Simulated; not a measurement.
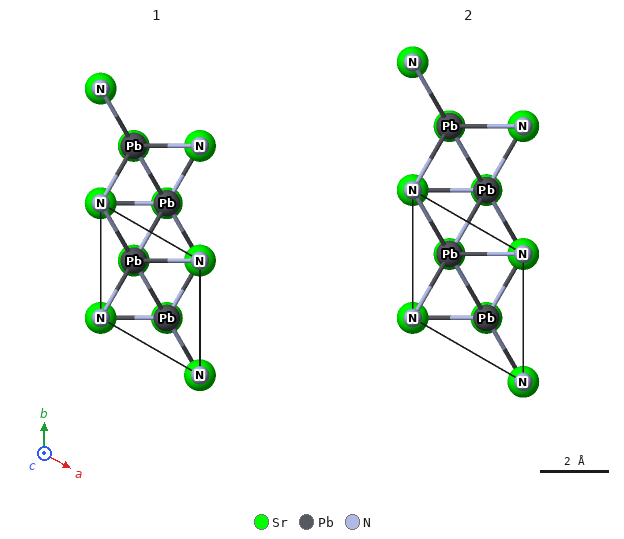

Two geometries of solid SrPbN (a generated structure, set up in R3m) (coarse preliminary run), drawn at one scale. One is the start of a relaxation, the other its converged end. Style: ball-and-stick. Shown: the conventional cell (3 times the calculation's cell), repeated 1 × 2 × 1 with one cell outlined, along the c axis. Lengths and directions refer to the drawn axes.

These are results of DFT PBE, scalar-relativistic, plane waves, PAW, not measurements. Settings: plane-wave cutoff 420 eV; k-point mesh 9 × 9 × 9; occupations gaussian; smearing width 0.1 eV; no spin polarisation; cell and atoms relaxed; force threshold 0.05 eV/Å; at most 80 steps.

Which geometry has the lower energy?

Structure 2 is the relaxed one. The largest move relative to the cell is that of the Pb atom, 0.16 Å along −c. Largest moves by element: Pb 0.16 Å, Sr 0.10 Å, N 0.05 Å. The volume changes by +22.7 %, with a = b 3.404 → 3.795 Å (+11.5 %), c 17.725 → 17.509 Å (−1.2 %). Some distances before and after: Sr–Sr 3.404 → 3.795 Å, Pb–Sr 3.150 → 3.470 Å, N–Pb 2.319 → 2.614 Å, N–Sr 2.319 → 2.529 Å. Bond angles that change, for instance: Sr–N–Pb 180.0° → 176.9°, Sr–N–Sr 94.4° → 97.2°, N–Sr–N 94.4° → 97.2°. The space group stays R3m (No. 160). Over 5 accepted moves (7 points after the start) the energy falls by 485 meV per atom. Largest force component: 3.9 eV/Å at the start, 0.0044 eV/Å at the end. Pressure: 26.75 GPa at the start and 0.10 GPa at the end. At 2 points the geometry stayed and the basis and grid were re-selected for the new cell (energy shift of 11.9 meV per atom at most each time). The run took roughly 70 core-seconds on a shared host.
